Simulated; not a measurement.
**Single-point calculation of Si2F**

- system: Si2F (slab, 3 atoms in the cell)
- method: DFT, gga, dispersion d3bj, plane waves, PAW, PAW set soft_1

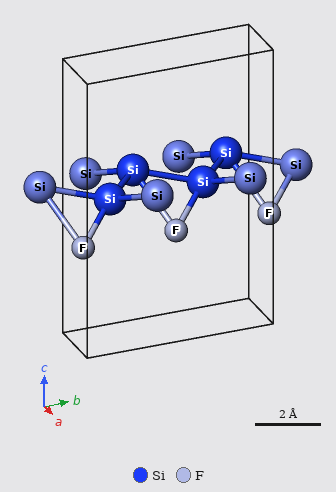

*The structure as given in the input (ball-and-stick view of the 1 × 2 repeat of the cell, with the vacuum cut short, seen slightly off an axis; neighbours outside the cell are drawn fainter). An atom can appear more than once, as a periodic image.*

Near neighbours in the periodic cell (some may lie outside the picture): Si has 1 F at 2.09 to 2.40 Å and 3 Si at 2.27 Å; F has 2 Si at 2.09 to 2.40 Å.

Input file:
```yaml
crystal:
  lattice:
    - [3.847525477, 0.0, 0.0]
    - [-1.9237627385, 3.3320548047, 0.0]
    - [0.0, 0.0, 15.9707979058]
  atoms:
    - { symbol: Si, position: [0.3333333333, 0.6666666667, 0.2799357886] }
    - { symbol: Si, position: [0.6666666667, 0.3333333333, 0.250457117] }
    - { symbol: F, position: [0.8333333333, 1.0, 0.1736840259], spin: 1.0 }
basis:
  ecutwfc: 420
kpoints:
  mp_grid: { grid: [9, 9, 1] }
hamiltonian:
  xc: gga
  pseudopotentials: { kind: paw, paw: { folder: soft_1 } }
  dispersion: d3bj
scf:
  occupations: { method: gaussian, width: 0.1 }
  max_iter: 100
output:
  forces: true
  eigenvalues: true
magnetization:
  spin_polarized: true
efield:
  axis: 3
  dipole_correction: true
  ramp_width: 0.04
```

Hardware: 1 thread of Intel Xeon (Sapphire Rapids), 32 GiB of memory available, shared host.

Command:
```bash
dft run input.yaml --threads 1 --pin off --max-ram 3072MiB --backend cpu --events-out ev --progress --plain --runs-dir out
```

The program's output:
```
Error: YAML parse error: error: line 15 column 7: hamiltonian.xc: unknown variant `gga`, expected one of `lda`, `lda-pw`, `pw92`, `pbe`, `pbesol`, `rpbe`, `revpbe`, `blyp`, `pbe0`, `revpbe0`, `b3lyp`, `b3lyp5`, `hse06`, `wpbeh`, `hiss`, `lc_wpbe`, `cam_b3lyp`, `hf`, `r2scan`, `r2scanh`, `r2scan0`, `r2scan50`
  --> <input>:15:7
   |
13 |   mp_grid: { grid: [9, 9, 1] }
14 | hamiltonian:
15 |   xc: gga
   |       ^ hamiltonian.xc: unknown variant `gga`, expected one of `lda`, `lda-pw`, `pw92`, `pbe`, `pbesol`, `rpbe`, `revpbe`, `blyp`, `pbe0`, `revpbe0`, `b3lyp`, `b3lyp5`, `hse06`, `wpbeh`, `hiss`, `lc_wpbe`, `cam_b3lyp`, `hf`, `r2scan`, `r2scanh`, `r2scan0`, `r2scan50`
16 |   pseudopotentials: { kind: paw, paw: { folder: soft_1 } }
17 |   dispersion: d3bj
   |
```

Outcome:

| quantity | value |
| --- | --- |
| outcome | refused by the program |

A setting was made wrong on purpose: an unknown functional (`hamiltonian.xc`). The program refused the input: “YAML parse error: error: line 15 column 7: hamiltonian.xc: unknown variant `gga`, expected one of `lda`, `lda-pw`, `pw92`, `pbe`, `pbesol`, `rpbe`, `revpbe`, `blyp`, `pbe0`, `revpbe0`, `b3lyp`, `b3lyp5`, `hse06`, `wpbeh`, `hiss`, `lc_wpbe`, `cam_b3lyp`, `hf`, `r2scan`, `r2scanh`, `r2scan0`, `r2scan50` --> …”
